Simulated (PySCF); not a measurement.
# C2H6AlOS− (SMILES CO[C]([AlH3-])=S) at 4 levels

We compute a comparison of 4 runs (HF/3-21G, HF/def2-SVP, HF/def2-TZVP, PBE0/def2-SVP) of C2H6AlOS−. 

The results are computed with PySCF 2.14.0.

### Step 1. The structure to begin with

The species is C2H6AlOS− (11 atoms), meant as a singlet with charge -1. SMILES: `CO[C]([AlH3-])=S`. The shape comes from GFN2-xTB, which is rough for such elements, and wasn't checked as a minimum. This is one conformer, not always the lowest.

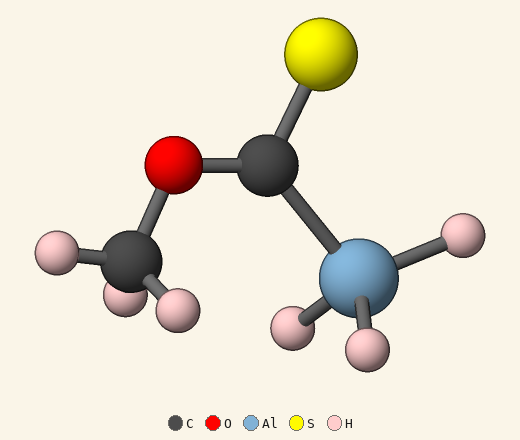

Viewed from a chosen angle; carbon dark grey, oxygen red, aluminium light blue, sulfur yellow, hydrogen pink.

### Step 2. Energy and gradient at HF/3-21G (run 1)

File input.xyz:

```xyz
11
C2H6AlOS
C      0.232480    -0.815130     1.468560
O      0.647160     0.523710     1.313890
C      0.386280     1.018370     0.087450
Al    -0.484530     0.204800    -1.579120
S      0.846150     2.585140    -0.149760
H      0.514580    -1.122000     2.476610
H      0.717920    -1.452160     0.723670
H     -0.849880    -0.896410     1.333120
H     -1.943820    -0.227910    -1.032720
H     -0.531870     1.251390    -2.761060
H      0.465530    -1.069800    -1.880630
```

File calc.py:

```python
import pyscf.grad
from pyscf import gto

molecule = gto.Mole()
molecule.atom = 'input.xyz'
molecule.max_memory = 1860
molecule.spin = 0
molecule.basis = '3-21g'
molecule.verbose = 3
molecule.charge = -1
molecule.build()

mf = molecule.RHF()
mf.conv_tol = 1e-10
mf.kernel()
if not mf.converged:
    mf = mf.newton().run(mf.mo_coeff, mf.mo_occ)

e_final = mf.e_tot
print('E = %.10f Eh' % e_final)
grad = mf.Gradients().kernel()
mf.analyze()
```

Launch:

```bash
OMP_NUM_THREADS=1 python calc.py
```

Output:

```text
converged SCF energy = -789.366674108011
E = -789.3666741080 Eh
--------------- RHF gradients ---------------
         x                y                z
0 C     0.0084874938     0.0328069812    -0.0087212834
1 O    -0.0007053189    -0.0063086840     0.0046890075
2 C     0.0007384318     0.0022826852    -0.0003379400
3 Al     0.0012160271     0.0106650722    -0.0063253859
4 S    -0.0157902895    -0.0456235358     0.0000546952
5 H     0.0024274614    -0.0004863115     0.0067449405
6 H     0.0039365317    -0.0027917307    -0.0081924241
7 H    -0.0086084991     0.0015839180    -0.0030759126
8 H     0.0094330699     0.0047266999     0.0002129873
9 H     0.0016836071    -0.0058274593     0.0104228908
10 H    -0.0028185154     0.0089723647     0.0045284247
----------------------------------------------
**** MO energy ****
MO #1   energy= -91.0885244376682  occ= 2
MO #2   energy= -57.8415676790396  occ= 2
MO #3   energy= -20.3616261749577  occ= 2
MO #4   energy= -11.1158841666829  occ= 2
MO #5   energy= -11.1002203919648  occ= 2
MO #6   energy= -8.6891795570128   occ= 2
MO #7   energy= -6.36542616011587  occ= 2
MO #8   energy= -6.36154492314125  occ= 2
MO #9   energy= -6.36000455166573  occ= 2
MO #10  energy= -4.64918733247641  occ= 2
MO #11  energy= -2.95350627201633  occ= 2
MO #12  energy= -2.95323064222996  occ= 2
MO #13  energy= -2.95285345830315  occ= 2
MO #14  energy= -1.2910646036288   occ= 2
MO #15  energy= -0.88497794858222  occ= 2
MO #16  energy= -0.789096697144583 occ= 2
MO #17  energy= -0.614950815569939 occ= 2
MO #18  energy= -0.521884745179376 occ= 2
MO #19  energy= -0.517331742821292 occ= 2
MO #20  energy= -0.461792251106759 occ= 2
MO #21  energy= -0.390801731669418 occ= 2
MO #22  energy= -0.363740477627471 occ= 2
MO #23  energy= -0.3532278094475   occ= 2
MO #24  energy= -0.249380585565304 occ= 2
MO #25  energy= -0.234041751018353 occ= 2
MO #26  energy= -0.2314239437632   occ= 2
MO #27  energy= -0.183162476388843 occ= 2
MO #28  energy= -0.143539422142284 occ= 2
MO #29  energy= 0.264110455698385  occ= 0
MO #30  energy= 0.304473930761782  occ= 0
MO #31  energy= 0.361284511003368  occ= 0
MO #32  energy= 0.361834656160684  occ= 0
MO #33  energy= 0.423002843653677  occ= 0
MO #34  energy= 0.437620660849398  occ= 0
MO #35  energy= 0.467821611186685  occ= 0
MO #36  energy= 0.473182711779799  occ= 0
MO #37  energy= 0.479477028015328  occ= 0
MO #38  energy= 0.513890034793512  occ= 0
MO #39  energy= 0.53656261115445   occ= 0
MO #40  energy= 0.572270921672963  occ= 0
MO #41  energy= 0.597281197677555  occ= 0
MO #42  energy= 0.636919284445725  occ= 0
MO #43  energy= 0.734874693719053  occ= 0
MO #44  energy= 0.873165208541864  occ= 0
MO #45  energy= 0.93374753668512   occ= 0
MO #46  energy= 0.958581933906117  occ= 0
MO #47  energy= 0.97134875845556   occ= 0
MO #48  energy= 1.06518935020531   occ= 0
MO #49  energy= 1.09656577648769   occ= 0
MO #50  energy= 1.17412036509118   occ= 0
MO #51  energy= 1.21426777649531   occ= 0
MO #52  energy= 1.25800850997832   occ= 0
MO #53  energy= 1.37983670688222   occ= 0
MO #54  energy= 1.42784791003932   occ= 0
MO #55  energy= 1.42887708316939   occ= 0
MO #56  energy= 1.53790100878831   occ= 0
MO #57  energy= 1.5989288555934    occ= 0
MO #58  energy= 1.60392178126874   occ= 0
MO #59  energy= 1.69027155916783   occ= 0
MO #60  energy= 1.93169900704265   occ= 0
MO #61  energy= 2.05482644737      occ= 0
MO #62  energy= 2.08647670028544   occ= 0
MO #63  energy= 2.19994190743682   occ= 0
MO #64  energy= 2.50627526875307   occ= 0
MO #65  energy= 3.6168181256616    occ= 0
 ** Mulliken atomic charges  **
charge of    0C =     -0.02762
charge of    1O =     -0.36471
charge of    2C =     -0.00693
charge of    3Al =      0.16478
charge of    4S =     -0.37267
charge of    5H =      0.08240
charge of    6H =      0.10150
charge of    7H =      0.09929
charge of    8H =     -0.23673
charge of    9H =     -0.20187
charge of   10H =     -0.23745

WARN: System has nonzero charge -1; the dipole moment is origin-dependent.
Location of origin: [0. 0. 0.]

Dipole moment(X, Y, Z, Debye): -0.56454, -6.84259,  5.18021
```

Run time: 6 s. Hardware: 1 thread of Intel Xeon at 2.70GHz, shared host; peak memory 0.14 GiB.

### Step 3. Energy and forces at HF/def2-SVP (run 2)

File job.py:

```python
import pyscf.grad
from pyscf import gto

mol = gto.Mole()
mol.atom = [
    ('C', (0.232480, -0.815130, 1.468560)),
    ('O', (0.647160, 0.523710, 1.313890)),
    ('C', (0.386280, 1.018370, 0.087450)),
    ('Al', (-0.484530, 0.204800, -1.579120)),
    ('S', (0.846150, 2.585140, -0.149760)),
    ('H', (0.514580, -1.122000, 2.476610)),
    ('H', (0.717920, -1.452160, 0.723670)),
    ('H', (-0.849880, -0.896410, 1.333120)),
    ('H', (-1.943820, -0.227910, -1.032720)),
    ('H', (-0.531870, 1.251390, -2.761060)),
    ('H', (0.465530, -1.069800, -1.880630)),
]
mol.charge = -1
mol.verbose = 3
mol.basis = 'def2-svp'
mol.max_memory = 1860
mol.build()

mf = mol.RHF()
mf.conv_tol = 1e-10
mf.kernel()
if not mf.converged:
    mf = mf.newton().run(mf.mo_coeff, mf.mo_occ)

energy = mf.e_tot
print('Final energy', energy)
grad = mf.Gradients().kernel()
dip = mf.dip_moment()
pop, q = mf.mulliken_pop()
```

Launch:

```bash
OMP_NUM_THREADS=1 python job.py
```

Output:

```text
converged SCF energy = -793.204365488673
Final energy -793.2043654886728
--------------- RHF gradients ---------------
         x                y                z
0 C    -0.0017008972    -0.0045852297    -0.0004469702
1 O     0.0121181057     0.0123388146     0.0224045541
2 C    -0.0140580409    -0.0221310050    -0.0182836541
[... 7 lines of this table left out ...]
10 H    -0.0008188991     0.0059913681     0.0043393659
----------------------------------------------

WARN: System has nonzero charge -1; the dipole moment is origin-dependent.
Location of origin: [0. 0. 0.]

Dipole moment(X, Y, Z, Debye): -0.15914, -5.93119,  5.43234
[... 81 lines left out ...]
pop of  5 H 2px           0.00509
pop of  5 H 2py           0.00282
pop of  5 H 2pz           0.01612
pop of  6 H 1s            0.76220
pop of  6 H 2s            0.16951
pop of  6 H 2px           0.00676
pop of  6 H 2py           0.00690
pop of  6 H 2pz           0.01167
pop of  7 H 1s            0.76332
pop of  7 H 2s            0.17146
pop of  7 H 2px           0.01882
pop of  7 H 2py           0.00190
pop of  7 H 2pz           0.00445
pop of  8 H 1s            0.72142
pop of  8 H 2s            0.65220
pop of  8 H 2px           0.00386
pop of  8 H 2py           0.00052
pop of  8 H 2pz           0.00074
pop of  9 H 1s            0.72894
pop of  9 H 2s            0.60232
pop of  9 H 2px           0.00024
pop of  9 H 2py           0.00279
pop of  9 H 2pz           0.00284
pop of  10 H 1s           0.72133
pop of  10 H 2s           0.65381
pop of  10 H 2px          0.00179
pop of  10 H 2py          0.00293
pop of  10 H 2pz          0.00038
 ** Mulliken atomic charges  **
charge of    0C =      0.23920
charge of    1O =     -0.47906
charge of    2C =     -0.04952
charge of    3Al =      0.69961
charge of    4S =     -0.40097
charge of    5H =      0.00387
charge of    6H =      0.04296
charge of    7H =      0.04004
charge of    8H =     -0.37874
charge of    9H =     -0.33714
charge of   10H =     -0.38024
```

It took 23 s on 1 thread of Intel Xeon at 2.70GHz, shared host; peak memory 0.25 GiB.

### Step 4. Energy and gradient at HF/def2-TZVP (run 3)

File start.xyz:

```xyz
11
C2H6AlOS
C      0.232480    -0.815130     1.468560
O      0.647160     0.523710     1.313890
C      0.386280     1.018370     0.087450
Al    -0.484530     0.204800    -1.579120
S      0.846150     2.585140    -0.149760
H      0.514580    -1.122000     2.476610
H      0.717920    -1.452160     0.723670
H     -0.849880    -0.896410     1.333120
H     -1.943820    -0.227910    -1.032720
H     -0.531870     1.251390    -2.761060
H      0.465530    -1.069800    -1.880630
```

File job.py:

```python
from pyscf import gto

mol = gto.Mole()
mol.atom = 'start.xyz'
mol.max_memory = 1860
mol.charge = -1
mol.verbose = 4
mol.basis = 'def2-tzvp'
mol.build()

calc0 = mol.RHF()
calc0.conv_tol = 1e-10
calc0.kernel()
if not calc0.converged:
    calc0 = calc0.newton().run(calc0.mo_coeff, calc0.mo_occ)

etot = calc0.e_tot
print('E(%s) = %.9f' % ('HF', etot))
grad = calc0.nuc_grad_method().kernel()
dip = calc0.dip_moment()
pop, q = calc0.mulliken_pop()
```

Launch:

```bash
OMP_NUM_THREADS=1 python job.py
```

Output:

```text
PySCF version 2.14.0

[... 69 lines left out ...]
converged SCF energy = -793.609872129147
[... 13 lines left out ...]
WARN: System has nonzero charge -1; the dipole moment is origin-dependent.
[... 2 lines left out ...]
Dipole moment(X, Y, Z, Debye): -0.24175, -6.12685,  5.38906
[... 176 lines left out ...]
pop of  6 H 3s            0.10695
pop of  6 H 2px           0.00545
pop of  6 H 2py           0.00639
pop of  6 H 2pz           0.00913
pop of  7 H 1s            0.26942
pop of  7 H 2s            0.48087
pop of  7 H 3s            0.10877
pop of  7 H 2px           0.01483
pop of  7 H 2py           0.00237
pop of  7 H 2pz           0.00368
pop of  8 H 1s            0.23101
pop of  8 H 2s            0.56499
pop of  8 H 3s            0.48881
pop of  8 H 2px           0.00305
pop of  8 H 2py           0.00050
pop of  8 H 2pz           0.00065
pop of  9 H 1s            0.23332
pop of  9 H 2s            0.56901
pop of  9 H 3s            0.42815
pop of  9 H 2px           0.00024
pop of  9 H 2py           0.00219
pop of  9 H 2pz           0.00228
pop of  10 H 1s           0.23098
pop of  10 H 2s           0.56515
pop of  10 H 3s           0.48966
pop of  10 H 2px          0.00145
pop of  10 H 2py          0.00235
pop of  10 H 2pz          0.00040
 ** Mulliken atomic charges  **
charge of    0C =     -0.12472
charge of    1O =     -0.32053
charge of    2C =      0.06865
charge of    3Al =      0.29108
charge of    4S =     -0.43245
charge of    5H =      0.08774
charge of    6H =      0.12437
charge of    7H =      0.12005
charge of    8H =     -0.28902
charge of    9H =     -0.23519
charge of   10H =     -0.28998
```

Wall time 5.6 min (1 thread of Intel Xeon at 2.70GHz, shared host); peak memory 0.13 GiB.

### Step 5. Energy and gradient at PBE0/def2-SVP (run 4)

File calc.py:

```python
import pyscf.grad
from pyscf import gto, dft

system = gto.Mole()
system.atom = [
    ('C', (0.232480, -0.815130, 1.468560)),
    ('O', (0.647160, 0.523710, 1.313890)),
    ('C', (0.386280, 1.018370, 0.087450)),
    ('Al', (-0.484530, 0.204800, -1.579120)),
    ('S', (0.846150, 2.585140, -0.149760)),
    ('H', (0.514580, -1.122000, 2.476610)),
    ('H', (0.717920, -1.452160, 0.723670)),
    ('H', (-0.849880, -0.896410, 1.333120)),
    ('H', (-1.943820, -0.227910, -1.032720)),
    ('H', (-0.531870, 1.251390, -2.761060)),
    ('H', (0.465530, -1.069800, -1.880630)),
]
system.spin = 0
system.verbose = 4
system.basis = 'def2-svp'
system.charge = -1
system.max_memory = 1860
system.build()

mf = dft.RKS(system, xc='pbe0')
mf.grids.level = 5
mf.conv_tol = 1e-10
mf.kernel()
if not mf.converged:
    mf = mf.newton().run(mf.mo_coeff, mf.mo_occ)

e_final = mf.e_tot
print(f'total energy: {e_final:.8f} hartree')
grad = mf.Gradients().kernel()
mf.analyze()
```

Launch:

```bash
OMP_NUM_THREADS=1 python calc.py
```

Output:

```text
PySCF version 2.14.0

[... 98 lines left out ...]
Two-electron Energy =                  573.130399701272609
[... 11 lines left out ...]
MO #8   energy= -5.72962884177223  occ= 2
[... 9 lines left out ...]
MO #18  energy= -0.352805104444442 occ= 2
[... 9 lines left out ...]
MO #28  energy= -0.0397681931471192 occ= 2
[... 9 lines left out ...]
MO #38  energy= 0.3362550208879    occ= 0
[... 9 lines left out ...]
MO #48  energy= 0.658940796471677  occ= 0
[... 9 lines left out ...]
MO #58  energy= 0.834885406617948  occ= 0
[... 9 lines left out ...]
MO #68  energy= 1.07674099998747   occ= 0
[... 9 lines left out ...]
MO #78  energy= 1.65229245389393   occ= 0
[... 9 lines left out ...]
MO #88  energy= 1.97895437077225   occ= 0
[... 9 lines left out ...]
MO #98  energy= 2.42191374306373   occ= 0
[... 9 lines left out ...]
MO #108 energy= 3.66771044417274   occ= 0
[... 87 lines left out ...]
pop of  6 H 2px           0.00027
pop of  6 H 2py           0.00046
pop of  6 H 2pz           0.00083
pop of  7 H 1s            0.88298
pop of  7 H 2s            0.00795
pop of  7 H 2px           0.00126
pop of  7 H 2py           0.00015
pop of  7 H 2pz           0.00014
pop of  8 H 1s            1.21505
pop of  8 H 2s            0.00253
pop of  8 H 2px           0.00111
pop of  8 H 2py           0.00009
pop of  8 H 2pz           0.00018
pop of  9 H 1s            1.18469
pop of  9 H 2s            0.00036
pop of  9 H 2px           0.00005
pop of  9 H 2py           0.00104
pop of  9 H 2pz           0.00087
pop of  10 H 1s           1.21560
pop of  10 H 2s           0.00257
pop of  10 H 2px          0.00052
pop of  10 H 2py          0.00077
pop of  10 H 2pz          0.00008
 ** Mulliken atomic charges  **
charge of    0C =     -0.08600
charge of    1O =     -0.29972
charge of    2C =     -0.05364
charge of    3Al =      0.05957
charge of    4S =     -0.30050
charge of    5H =      0.08875
charge of    6H =      0.10953
charge of    7H =      0.10751
charge of    8H =     -0.21895
charge of    9H =     -0.18700
charge of   10H =     -0.21954

WARN: System has nonzero charge -1; the dipole moment is origin-dependent.
Location of origin: [0. 0. 0.]

Dipole moment(X, Y, Z, Debye):  0.05381, -5.44584,  5.55585
```

Run time: 86 s. Hardware: 1 thread of Intel Xeon at 2.70GHz, shared host; peak memory 1.1 GiB.

### Step 6. The series

```
run          level  integration grid  energy (Eh)  HOMO energy (eV)  LUMO energy (eV)  HOMO–LUMO gap (eV)  wall time
  1       HF/3-21G                 –  -789.366674             -3.91              7.19               11.09        6 s
  2    HF/def2-SVP                 –  -793.204365             -3.89              7.18               11.07       23 s
  3   HF/def2-TZVP                 –  -793.609872             -4.12              6.78               10.90    5.6 min
  4  PBE0/def2-SVP                 5  -794.923882             -1.08              3.41                4.50       86 s
```

### Step 7. Outcome

```
                                                    quantity          value
                                         run 4: total energy  -794.92388 Eh
                                          run 4: HOMO energy       -1.08 eV
                                          run 4: LUMO energy        3.41 eV
run 4: HOMO–LUMO gap (to an unbound level, set by the basis)        4.50 eV
                             run 4: largest force on an atom     0.731 eV/Å
```

The HOMO–LUMO gap runs from 4.50 eV (PBE0/def2-SVP) to 11.09 eV (HF/3-21G). The two ends differ in method and basis. The empty levels of an anion lie above zero and hang on the basis. All runs together took 7.5 min, the longest 5.6 min.
